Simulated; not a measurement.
# Bands of MoTe₂ along high-symmetry lines

A single layer of MoTe₂ with a hexagonal cell, 3.6 Å from its lowest to its highest nuclei, a = 3.555 Å in the plane. These bands were computed with HSE06 (a plane-wave cutoff of 420 eV and 6 × 6 × 1 k-points). Dots are the computed points. Zero is the top of the valence band.

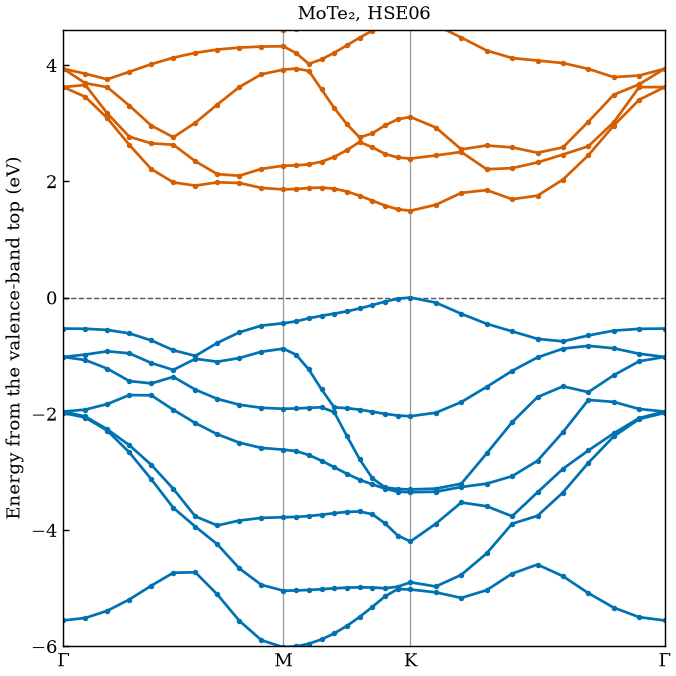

**Where on the path does the valence band peak?** At K.

**Where does the lowest empty state lie?** At K.

**Is the gap on this path direct, and how large is it?** Direct, 1.49 eV.

Spin–orbit coupling is left out.

Cost of the run (SCF and bands, HSE06, Te2Mo, 3 atoms, k-mesh 6×6×1, cutoff 420 eV): 1.7 min of wall time on 12 threads of Intel Xeon 6975P-C (Granite Rapids), shared host.
